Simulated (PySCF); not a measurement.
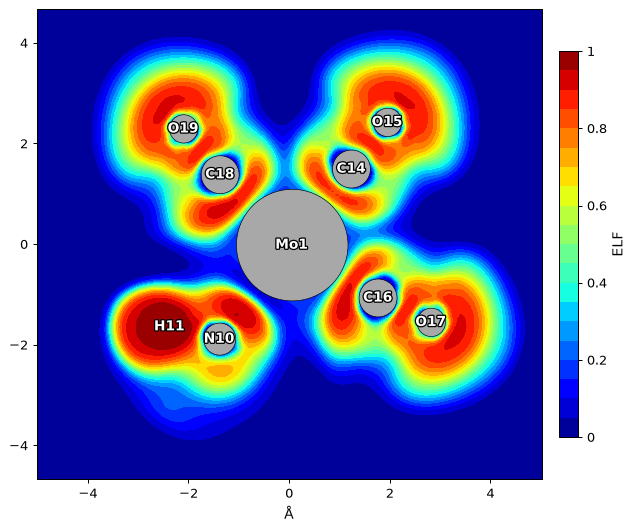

C3H9MoN3O3 (mer-Mo(NH3)3(CO)3). ELF on the plane of atoms C16, Mo1 and C18. Grey discs cover the atomic cores.

Geometry: PBE0-D3(BJ)/def2-SVP; core potentials replace the inner electrons of Mo.

The calculation used PySCF, PBE0/def2-SVPD, SCF density, gas phase, scalar-relativistic core potentials on the heavy atoms.

| atom | x (Å) | y (Å) | z (Å) |
| --- | --- | --- | --- |
| Mo | -0.2759 | 0.0066 | 0.0017 |
| N | -0.1412 | -0.0209 | 2.2840 |
| H | -0.9056 | -0.6150 | 2.5988 |
| H | -0.3043 | 0.8973 | 2.6926 |
| H | 0.7086 | -0.3946 | 2.7099 |
| N | -0.1234 | 0.0204 | -2.2790 |
| H | -0.3897 | 0.9260 | -2.6606 |
| H | -0.8115 | -0.6477 | -2.6204 |
| H | 0.7673 | -0.2360 | -2.7085 |
| N | 2.0833 | -0.0424 | 0.0167 |
| H | 2.4731 | -0.9837 | 0.0182 |
| H | 2.4637 | 0.4385 | 0.8316 |
| H | 2.4770 | 0.4405 | -0.7908 |
| C | -2.1915 | 0.0554 | -0.0061 |
| O | -3.3641 | 0.0822 | -0.0076 |
| C | -0.4443 | 2.0031 | 0.0184 |
| O | -0.6826 | 3.1419 | 0.0303 |
| C | -0.5503 | -1.9769 | -0.0159 |
| O | -0.8514 | -3.1012 | -0.0288 |

Q: Describe what can be read from this map.

A: The plane passes through Mo, N, H, C and O nuclei. C–O (1.16 Å): the ELF peaks at about 0.85 between the atoms (a short, multiple covalent bond). C–Mo (1.92 Å): the ELF peaks at about 0.85 in the valence shell of C, 0.6 Å from its nucleus, and is about 0.20 at the midpoint. N–H (1.02 Å): the ELF climbs to about 1 towards the hydrogen, as it does in any bond to H (a covalent bond by its length). C–Mo (2.00 Å): the ELF peaks at about 0.90 in the valence shell of C, 0.5 Å from its nucleus, and is about 0.20 at the midpoint. Mo–N (2.36 Å): the ELF is about 0.10 at the midpoint. The ELF also peaks beside O17, O19 and O15, away from the bonds: lone-pair regions.

The TDDFT PBE0/def2-SVPD run behind this (19 atoms in its input) took 2.5 min (wall time) on one thread of Arm Neoverse V1, with a peak memory of 1.5 GiB. The host was shared with other jobs.
